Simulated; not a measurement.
**Geometry relaxation, with input and output: Ni3I**

The run: geometry relaxation of Ni3I (P1, 8 atoms in the cell). Method and program: DFT PBE, scalar-relativistic, plane waves, PAW.

The structure was made by swapping elements on the sites of another compound; it need not be a known phase. The run did not end well. It belongs to a series of runs on one base structure; here: Cu3Au (L1_2) type (Pm-3m, No. 221); cell x2, atoms moved at random (sigma 0.15 Å) and cell strained at random (1.5 %), then relaxed without symmetry.

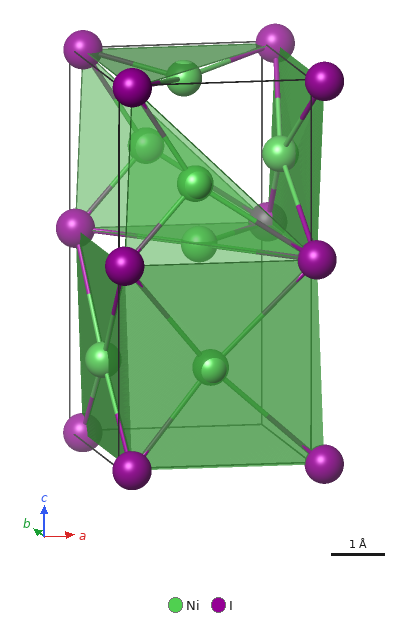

Figure 1. The input geometry (polyhedral view of the cell of the calculation, seen slightly off an axis; polyhedra are completed across the faces of the cell).

Input file
```yaml
crystal:
  lattice:
    - [-3.8143911091, 0.0365671688, -0.0323444928]
    - [-0.0323444928, 0.0046103368, -3.8428832725]
    - [0.0731343377, -7.4797896561, 0.0092206736]
  atoms:
    - { symbol: Ni, position: [0.9735351889, 0.519106447, 0.754956895], spin: 0.38 }
    - { symbol: Ni, position: [1.0343990742, 0.4495605218, 0.2396002947], spin: 0.38 }
    - { symbol: Ni, position: [0.4833249152, 0.5716770361, 0.9553976543], spin: 0.38 }
    - { symbol: Ni, position: [0.558699281, 0.5504477332, 0.523057297], spin: 0.38 }
    - { symbol: Ni, position: [0.3974815738, 1.0028407068, 0.7378951758], spin: 0.38 }
    - { symbol: Ni, position: [0.4807612755, 1.0124687685, 0.2554001998], spin: 0.38 }
    - { symbol: I, position: [1.0094892144, 0.9194328396, 0.536904685] }
    - { symbol: I, position: [1.0623094769, 0.974465947, -0.0032122017] }
basis:
  ecutwfc: 420
kpoints:
  mp_grid: { grid: [6, 6, 4] }
hamiltonian:
  xc: pbe
scf:
  occupations: { method: gaussian, width: 0.1 }
output:
  forces: true
  stress: true
  eigenvalues: true
  populations: true
magnetization:
  spin_polarized: true
relax:
  adjacent_minimum: "off"
  f_tol: 0.015
  max_steps: 120
  cell: { stress_tol: 0.15 }
```

Run on 1 thread of Arm Neoverse V1, 24 GiB of memory available, shared host.

Command:
```bash
dft run input.yaml --threads 1 --pin off --max-ram 2560MiB --backend cpu --events-out ev --progress --plain --runs-dir out
```

Output
```
Engine: dft, aarch64-unknown-linux-gnu
Pseudopotentials: kind: paw
Pseudopotential: Ni, paw, valence charge 18, recommended cutoff 420 eV (normal), Ni.paw
Pseudopotential: I, paw, valence charge 17, recommended cutoff 420 eV (normal), I.paw
Functional definition: PBE
  parameter kappa = 0.804
  parameter beta = 0.06672455060314922
  exchange = pbe_x(kappa = kappa, mu = beta*pi^2/3)
  correlation = pbe_c(beta = beta)
Crystal: 8 atoms, lattice volume = 109.622 Å³
Basis set: ecut = 420 eV, 2139 PW (Γ), exchange–correlation on 54×54×100 points (8 copies of the dense FFT grid, shifted against one another)
Bands: 87, of which v1, the nominal top of the filled ones, is band 71 counted from 1 (70 counted from 0)
Symmetry: 1 space group operations
Space group: P1 (ITA 1), of the structure as read, at distance tolerance 4.8e-5 Å
Magnetic group: BNS 1.1 (UNI 1), of the structure as read, at distance tolerance 4.8e-5 Å
k-points: 76 of 144 (time reversal used)
Non-local potential: Ni, projectors of the file, l = 0: 3, l = 1: 2, l = 2: 3, l = 3: 1
Non-local potential: I, projectors of the file, l = 0: 2, l = 1: 2, l = 2: 2, l = 3: 2
PAW form: soft (Blöchl's): semilocal exchange-correlation on the pseudo side does not see the compensation charge
PAW one-centre angular grid: Ni, 590 points (default); XC on 64 Gauss nodes
PAW one-centre angular grid: I, 590 points (default); XC on 64 Gauss nodes
Initial density: superposition of atomic densities (chi_scale 0.1, normalization cell, long waves kept (reshape's long-wave potential 0.03 eV rms))
Starting moments: Σ|m| = 2.28 μB on 6 of 8 sites
Initial wavefunctions: pseudopotential atomic-orbital guess
Functional: x = pbe(κ = 0.804, μ = 0.2195149727645171), c = pbe(β = 0.06672455060314922)
SCF iter   1: F=—  HF=-50045.591903 eV  |F-HF|=—  |Δ(HF+E_count)|=         —  Δρ=1.14e-1 (↑9.62e-2 ↓1.14e-1)  dr2=4.97e1  dr2_m=1.06e-1  M=1.524 μB ∫|m|=1.631 μB  β_m=0.30  ethr=3.10e-3  ⟨swp⟩=5.5  Hψ=48795  notcnv=0  defer=132
Mixer restart at iter 1: flushing history
preconditioner: auto → Kerker (q_TF=auto, 2.849 Å⁻¹)  [metal: Δε(μ)=0.000 eV  Ē_g=8.403 eV  σ=0.100 eV  W_gap=0.00  n_scr=40 (ndim 8)  ℏωp=30.5 eV  f_vac=0.000  D(μ)=8.40/eV (n_scr^D=94)]
spin=Collinear: Kerker preconditioning applied to the charge; magnetization (m = ρ↑ − ρ↓) channel mixes plain (no charge-response kernel on spin).
SCF iter   2: F=—  HF=-50053.092112 eV  |F-HF|=—  |Δ(HF+E_count)|=    7.50e0  Δρ=4.78e-2 (↑3.71e-2 ↓4.78e-2)  dr2=1.58e1  dr2_m=6.00e-2  M=1.546 μB ∫|m|=1.659 μB  β_m=0.39  ethr=3.10e-3  ⟨swp⟩=3.0  Hψ=27010  notcnv=0  defer=1335
SCF iter   3: F=—  HF=-50056.923476 eV  |F-HF|=—  |Δ(HF+E_count)|=    3.83e0  Δρ=3.99e-2 (↑2.89e-2 ↓3.99e-2)  dr2=9.29e0  dr2_m=5.80e-2  M=1.358 μB ∫|m|=1.471 μB  β_m=0.35  ethr=3.10e-3  ⟨swp⟩=2.9  Hψ=17149  notcnv=0  defer=1276
SCF iter   4: F=—  HF=-50057.125592 eV  |F-HF|=—  |Δ(HF+E_count)|=   2.02e-1  Δρ=1.95e-2 (↑1.95e-2 ↓1.81e-2)  dr2=1.33e0  dr2_m=3.32e-2  M=1.138 μB ∫|m|=1.250 μB  β_m=0.54  ethr=3.10e-3  ⟨swp⟩=3.1  Hψ=22950  notcnv=0  defer=1294
SCF iter   5: F=—  HF=-50056.556716 eV  |F-HF|=—  |Δ(HF+E_count)|=   5.69e-1  Δρ=2.01e-2 (↑2.01e-2 ↓1.45e-2)  dr2=6.35e-1  dr2_m=1.10e-2  M=0.981 μB ∫|m|=1.087 μB  β_m=0.63  ethr=9.37e-4  ⟨swp⟩=3.1  Hψ=21858  notcnv=0  defer=1289
SCF iter   6: F=—  HF=-50057.002925 eV  |F-HF|=—  |Δ(HF+E_count)|=   4.46e-1  Δρ=5.46e-3 (↑2.75e-3 ↓5.46e-3)  dr2=1.06e-1  dr2_m=4.15e-3  M=1.003 μB ∫|m|=1.088 μB  β_m=0.68  ethr=4.47e-4  ⟨swp⟩=2.9  Hψ=24879  notcnv=0  defer=1289
SCF iter   7: F=—  HF=-50056.993673 eV  |F-HF|=—  |Δ(HF+E_count)|=         —  Δρ=4.21e-3 (↑4.21e-3 ↓2.06e-3)  dr2=1.19e-2  dr2_m=7.87e-3  M=0.903 μB ∫|m|=0.986 μB  β_m=0.68  ethr=7.49e-5  ⟨swp⟩=2.3  Hψ=20392  notcnv=0  defer=1276
Mixer restart at iter 7: flushing history
SCF iter   8: F=—  HF=-50056.995695 eV  |F-HF|=—  |Δ(HF+E_count)|=   2.02e-3  Δρ=3.73e-3 (↑1.68e-3 ↓3.73e-3)  dr2=1.57e-2  dr2_m=3.28e-3  M=0.882 μB ∫|m|=0.963 μB  β_m=0.74  ethr=8.42e-6  ⟨swp⟩=2.0  Hψ=24607  notcnv=0  defer=1276
SCF iter   9: F=—  HF=-50056.997021 eV  |F-HF|=—  |Δ(HF+E_count)|=   1.33e-3  Δρ=3.38e-3 (↑3.38e-3 ↓2.88e-3)  dr2=2.64e-2  dr2_m=6.75e-4  M=0.861 μB ∫|m|=0.940 μB  β_m=0.60  ethr=8.42e-6  ⟨swp⟩=2.0  Hψ=24892  notcnv=0  defer=1276
SCF iter  10: F=—  HF=-50056.993028 eV  |F-HF|=—  |Δ(HF+E_count)|=   3.99e-3  Δρ=5.93e-4 (↑5.93e-4 ↓2.57e-4)  dr2=3.76e-4  dr2_m=8.03e-5  M=0.847 μB ∫|m|=0.923 μB  β_m=0.65  ethr=8.42e-6  ⟨swp⟩=2.0  Hψ=24048  notcnv=0  defer=1276
SCF iter  11: F=—  HF=-50056.993004 eV  |F-HF|=—  |Δ(HF+E_count)|=   2.40e-5  Δρ=6.25e-4 (↑1.93e-4 ↓6.25e-4)  dr2=5.75e-4  dr2_m=7.07e-5  M=0.839 μB ∫|m|=0.914 μB  β_m=0.65  ethr=2.65e-7  ⟨swp⟩=2.0  Hψ=23542  notcnv=0  defer=1276
SCF iter  12: F=—  HF=-50056.992888 eV  |F-HF|=—  |Δ(HF+E_count)|=   1.17e-4  Δρ=3.55e-4 (↑1.98e-4 ↓3.55e-4)  dr2=2.13e-4  dr2_m=9.69e-6  M=0.840 μB ∫|m|=0.915 μB  β_m=0.73  ethr=2.65e-7  ⟨swp⟩=2.0  Hψ=22077  notcnv=0  defer=1276
SCF iter  13: F=—  HF=-50056.992909 eV  |F-HF|=—  |Δ(HF+E_count)|=   2.09e-5  Δρ=2.42e-4 (↑1.97e-4 ↓2.42e-4)  dr2=1.21e-4  dr2_m=1.70e-6  M=0.841 μB ∫|m|=0.915 μB  β_m=0.60  ethr=1.50e-7  ⟨swp⟩=2.0  Hψ=16395  notcnv=0  defer=1276
SCF iter  14: F=—  HF=-50056.992888 eV  |F-HF|=—  |Δ(HF+E_count)|=   2.12e-5  Δρ=9.59e-5 (↑4.37e-5 ↓9.59e-5)  dr2=1.86e-5  dr2_m=1.23e-6  M=0.841 μB ∫|m|=0.916 μB  β_m=0.68  ethr=8.50e-8  ⟨swp⟩=2.0  Hψ=17613  notcnv=0  defer=1276
SCF iter  15: F=—  HF=-50056.992886 eV  |F-HF|=—  |Δ(HF+E_count)|=   1.75e-6  Δρ=1.83e-5 (↑1.83e-5 ↓1.67e-5)  dr2=1.23e-6  dr2_m=1.55e-7  M=0.842 μB ∫|m|=0.917 μB  β_m=0.84  ethr=1.31e-8  ⟨swp⟩=2.0  Hψ=16210  notcnv=0  defer=1276
SCF iter  16: F=—  HF=-50056.992886 eV  |F-HF|=—  |Δ(HF+E_count)|=   1.55e-7  Δρ=3.78e-5 (↑2.39e-5 ↓3.78e-5)  dr2=3.38e-6  dr2_m=1.02e-7  M=0.842 μB ∫|m|=0.916 μB  β_m=0.84  ethr=8.68e-10  ⟨swp⟩=2.0  Hψ=22268  notcnv=0  defer=1276
SCF iter  17: F=—  HF=-50056.992886 eV  |F-HF|=—  |Δ(HF+E_count)|=   1.38e-7  Δρ=2.40e-5 (↑1.52e-5 ↓2.40e-5)  dr2=1.50e-6  dr2_m=5.43e-8  M=0.842 μB ∫|m|=0.916 μB  β_m=0.78  ethr=8.68e-10  ⟨swp⟩=2.0  Hψ=22769  notcnv=0  defer=1276
SCF iter  18: F=—  HF=-50056.992886 eV  |F-HF|=—  |Δ(HF+E_count)|=   3.99e-8  Δρ=1.49e-5 (↑1.49e-5 ↓1.29e-5)  dr2=5.07e-7  dr2_m=9.57e-9  M=0.842 μB ∫|m|=0.917 μB  β_m=0.60  ethr=8.68e-10  ⟨swp⟩=2.0  Hψ=22518  notcnv=0  defer=1276
SCF iter  19: F=—  HF=-50056.992886 eV  |F-HF|=—  |Δ(HF+E_count)|=   7.93e-8  Δρ=5.47e-6 (↑1.47e-6 ↓5.47e-6)  dr2=9.80e-8  dr2_m=5.17e-9  M=0.842 μB ∫|m|=0.917 μB  β_m=0.61  ethr=3.57e-10  ⟨swp⟩=2.0  Hψ=22445  notcnv=0  defer=1276
SCF iter  20: F=—  HF=-50056.992886 eV  |F-HF|=—  |Δ(HF+E_count)|=   7.52e-9  Δρ=3.02e-6 (↑2.08e-6 ↓3.02e-6)  dr2=8.68e-9  dr2_m=3.82e-9  M=0.842 μB ∫|m|=0.917 μB  β_m=0.80  ethr=6.90e-11  ⟨swp⟩=1.0  Hψ=13224  notcnv=0  defer=1276
SCF iter  21: F=—  HF=-50056.992886 eV  |F-HF|=—  |Δ(HF+E_count)|=   9.79e-9  Δρ=4.45e-6 (↑3.63e-6 ↓4.45e-6)  dr2=4.39e-8  dr2_m=1.04e-9  M=0.842 μB ∫|m|=0.917 μB  β_m=0.80  ethr=6.11e-12  ⟨swp⟩=2.0  Hψ=24144  notcnv=0  defer=1276
SCF iter  22: F=—  HF=-50056.992886 eV  |F-HF|=—  |Δ(HF+E_count)|=   2.83e-9  Δρ=5.40e-6 (↑3.86e-6 ↓5.40e-6)  dr2=8.68e-8  dr2_m=1.82e-9  M=0.842 μB ∫|m|=0.917 μB  β_m=0.63  ethr=6.11e-12  ⟨swp⟩=9.8  Hψ=66432  notcnv=0
SCF iter  23: F=-50056.992886 eV  HF=-50056.992886 eV  |F-HF|=4.08e-9  |Δ(HF+E_count)|=   3.75e-9  Δρ=1.13e-6 (↑6.84e-7 ↓1.13e-6)  dr2=4.35e-9  dr2_m=8.15e-11  M=0.842 μB ∫|m|=0.917 μB  ethr=6.11e-12  ⟨swp⟩=3.0  Hψ=35370  notcnv=0
SCF 1 converged in 23 iterations: F = -50056.992886 eV  dr2 = 4.35e-9
  greatest PAW one-centre occupation: 1.002 electrons in one spin orbital (limit 2), on the Ni atom at site 4 (counted from 0), in its partial waves of l = 1
relax step   1: F+E_penalty+E_count = -50056.99288565 eV  Δ(F+E_penalty+E_count) = +0.000e0 eV  max|allowed force component| = 6.367e0 eV/Å  Δτ_max = 0.0000 Å  P = +20.712 GPa  Ω = 109.622 Å³  (23 SCF iters, dr2 threshold 1.00e-7 eV, accepted)
Crystal: 8 atoms, lattice volume = 112.125 Å³
Basis set: ecut = 420 eV, 2195 PW (Γ), exchange–correlation on 54×54×100 points (8 copies of the dense FFT grid, shifted against one another)
Initial density: handed on by an earlier stage of this run
Starting moments: Σ|m| = 2.28 μB on 6 of 8 sites; this step starts from the density that it was given
Initial wavefunctions: those handed on with the density
iter 1 solved again at ethr=1.84e-3 eV; its pass at ethr=3.10e-3 eV (dr2=2.61e0 eV) is discarded
SCF iter   1: F=—  HF=-50059.308266 eV  |F-HF|=—  |Δ(HF+E_count)|=         —  Δρ=2.31e-2 (↑1.92e-2 ↓2.31e-2)  dr2=2.62e0  dr2_m=7.06e-2  M=1.144 μB ∫|m|=1.220 μB  β_m=0.30  ethr=1.84e-3  ⟨swp⟩=1.8  Hψ=65720  notcnv=0
preconditioner: auto → Kerker (q_TF=auto, 2.838 Å⁻¹)  [metal: Δε(μ)=0.003 eV  Ē_g=8.314 eV  σ=0.100 eV  W_gap=0.01  n_scr=40 (ndim 8)  ℏωp=30.2 eV  f_vac=0.000  D(μ)=12.06/eV (n_scr^D=154)]
spin=Collinear: Kerker preconditioning applied to the charge; magnetization (m = ρ↑ − ρ↓) channel mixes plain (no charge-response kernel on spin).
SCF iter   2: F=—  HF=-50059.042141 eV  |F-HF|=—  |Δ(HF+E_count)|=   2.66e-1  Δρ=1.22e-2 (↑7.61e-3 ↓1.22e-2)  dr2=6.24e-1  dr2_m=2.69e-2  M=1.038 μB ∫|m|=1.115 μB  β_m=0.33  ethr=1.84e-3  ⟨swp⟩=2.3  Hψ=15550  notcnv=0
SCF iter   3: F=—  HF=-50059.002910 eV  |F-HF|=—  |Δ(HF+E_count)|=   3.92e-2  Δρ=7.72e-3 (↑6.28e-3 ↓7.72e-3)  dr2=4.04e-1  dr2_m=1.79e-2  M=1.082 μB ∫|m|=1.163 μB  β_m=0.41  ethr=4.39e-4  ⟨swp⟩=2.0  Hψ=16026  notcnv=0  defer=747
SCF iter   4: F=—  HF=-50058.973928 eV  |F-HF|=—  |Δ(HF+E_count)|=   2.90e-2  Δρ=9.70e-3 (↑2.17e-3 ↓9.70e-3)  dr2=7.19e-2  dr2_m=2.74e-2  M=1.088 μB ∫|m|=1.175 μB  β_m=0.73  ethr=2.84e-4  ⟨swp⟩=2.9  Hψ=20101  notcnv=0  defer=808
SCF iter   5: F=—  HF=-50059.037811 eV  |F-HF|=—  |Δ(HF+E_count)|=   6.39e-2  Δρ=1.04e-2 (↑6.14e-3 ↓1.04e-2)  dr2=1.71e-1  dr2_m=1.49e-2  M=1.183 μB ∫|m|=1.276 μB  β_m=0.59  ethr=5.06e-5  ⟨swp⟩=2.0  Hψ=25492  notcnv=0  defer=1253
SCF iter   6: F=—  HF=-50058.995926 eV  |F-HF|=—  |Δ(HF+E_count)|=   4.19e-2  Δρ=2.58e-3 (↑2.26e-3 ↓2.58e-3)  dr2=2.16e-2  dr2_m=8.91e-4  M=1.173 μB ∫|m|=1.271 μB  β_m=0.68  ethr=5.06e-5  ⟨swp⟩=2.0  Hψ=26316  notcnv=0  defer=1246
SCF iter   7: F=—  HF=-50058.998648 eV  |F-HF|=—  |Δ(HF+E_count)|=   2.72e-3  Δρ=1.20e-3 (↑1.20e-3 ↓9.25e-4)  dr2=2.83e-3  dr2_m=2.91e-5  M=1.174 μB ∫|m|=1.271 μB  β_m=0.66  ethr=1.52e-5  ⟨swp⟩=2.0  Hψ=18134  notcnv=0  defer=1246
SCF iter   8: F=—  HF=-50058.999179 eV  |F-HF|=—  |Δ(HF+E_count)|=   5.31e-4  Δρ=1.18e-3 (↑7.03e-4 ↓1.18e-3)  dr2=2.68e-3  dr2_m=8.06e-5  M=1.176 μB ∫|m|=1.273 μB  β_m=0.54  ethr=1.99e-6  ⟨swp⟩=2.0  Hψ=23762  notcnv=0  defer=1245
SCF iter   9: F=—  HF=-50058.999018 eV  |F-HF|=—  |Δ(HF+E_count)|=   1.61e-4  Δρ=4.99e-4 (↑2.68e-4 ↓4.99e-4)  dr2=4.59e-4  dr2_m=5.11e-5  M=1.180 μB ∫|m|=1.277 μB  β_m=0.73  ethr=1.89e-6  ⟨swp⟩=2.0  Hψ=16601  notcnv=0  defer=1245
SCF iter  10: F=—  HF=-50058.999036 eV  |F-HF|=—  |Δ(HF+E_count)|=   1.73e-5  Δρ=1.86e-4 (↑1.17e-4 ↓1.86e-4)  dr2=5.22e-5  dr2_m=1.26e-5  M=1.184 μB ∫|m|=1.282 μB  β_m=0.87  ethr=3.23e-7  ⟨swp⟩=1.1  Hψ=13346  notcnv=0  defer=1245
SCF iter  11: F=—  HF=-50058.999049 eV  |F-HF|=—  |Δ(HF+E_count)|=   1.34e-5  Δρ=1.78e-4 (↑1.55e-4 ↓1.78e-4)  dr2=7.35e-5  dr2_m=1.48e-6  M=1.186 μB ∫|m|=1.285 μB  β_m=0.87  ethr=3.68e-8  ⟨swp⟩=2.0  Hψ=23588  notcnv=0  defer=1242
SCF iter  12: F=—  HF=-50058.999038 eV  |F-HF|=—  |Δ(HF+E_count)|=   1.06e-5  Δρ=5.95e-5 (↑5.95e-5 ↓4.23e-5)  dr2=7.95e-6  dr2_m=8.79e-7  M=1.187 μB ∫|m|=1.286 μB  β_m=0.88  ethr=3.68e-8  ⟨swp⟩=2.0  Hψ=18690  notcnv=0  defer=1243
SCF iter  13: F=—  HF=-50058.999038 eV  |F-HF|=—  |Δ(HF+E_count)|=   5.21e-7  Δρ=4.69e-5 (↑2.51e-5 ↓4.69e-5)  dr2=3.23e-6  dr2_m=5.34e-7  M=1.188 μB ∫|m|=1.287 μB  β_m=0.83  ethr=5.60e-9  ⟨swp⟩=2.0  Hψ=17160  notcnv=0  defer=1241
SCF iter  14: F=—  HF=-50058.999038 eV  |F-HF|=—  |Δ(HF+E_count)|=   2.23e-7  Δρ=3.54e-5 (↑2.01e-5 ↓3.54e-5)  dr2=2.27e-6  dr2_m=1.75e-7  M=1.189 μB ∫|m|=1.288 μB  β_m=0.69  ethr=2.27e-9  ⟨swp⟩=2.0  Hψ=19778  notcnv=0  defer=1240
SCF iter  15: F=—  HF=-50058.999038 eV  |F-HF|=—  |Δ(HF+E_count)|=   6.14e-8  Δρ=1.81e-5 (↑1.27e-5 ↓1.81e-5)  dr2=3.54e-7  dr2_m=1.33e-7  M=1.189 μB ∫|m|=1.288 μB  β_m=0.85  ethr=1.60e-9  ⟨swp⟩=2.0  Hψ=17456  notcnv=0  defer=1240
SCF iter  16: F=—  HF=-50058.999038 eV  |F-HF|=—  |Δ(HF+E_count)|=   9.51e-8  Δρ=2.81e-5 (↑1.41e-5 ↓2.81e-5)  dr2=1.19e-6  dr2_m=7.00e-8  M=1.190 μB ∫|m|=1.289 μB  β_m=0.66  ethr=2.49e-10  ⟨swp⟩=2.0  Hψ=23363  notcnv=0  defer=1241  recentre
SCF iter  17: F=—  HF=-50058.999038 eV  |F-HF|=—  |Δ(HF+E_count)|=   1.01e-7  Δρ=9.36e-6 (↑3.92e-6 ↓9.36e-6)  dr2=2.69e-7  dr2_m=1.25e-8  M=1.190 μB ∫|m|=1.289 μB  β_m=0.56  ethr=2.49e-10  ⟨swp⟩=2.0  Hψ=23354  notcnv=0  defer=1240
```

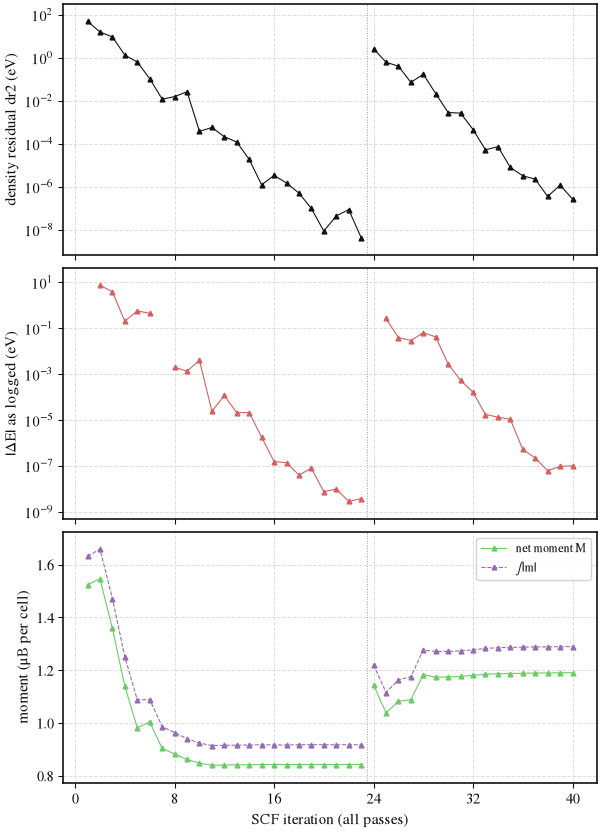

Figure 2. Convergence of the self-consistent field: density residual dr2, size of the energy change and magnetic moment against the SCF iteration. Dotted lines part the SCF passes that the log prints in full. The net moment goes from 1.5 to 1.2 μB per cell.

Outcome

```csv
quantity,value
outcome,stopped at the time limit
space group (tolerance 0.01 Å),P1 (1)
wall time,15 min
peak memory,1.1 GiB
```

What went wrong

The run was cut off by its time limit, so the output is incomplete.
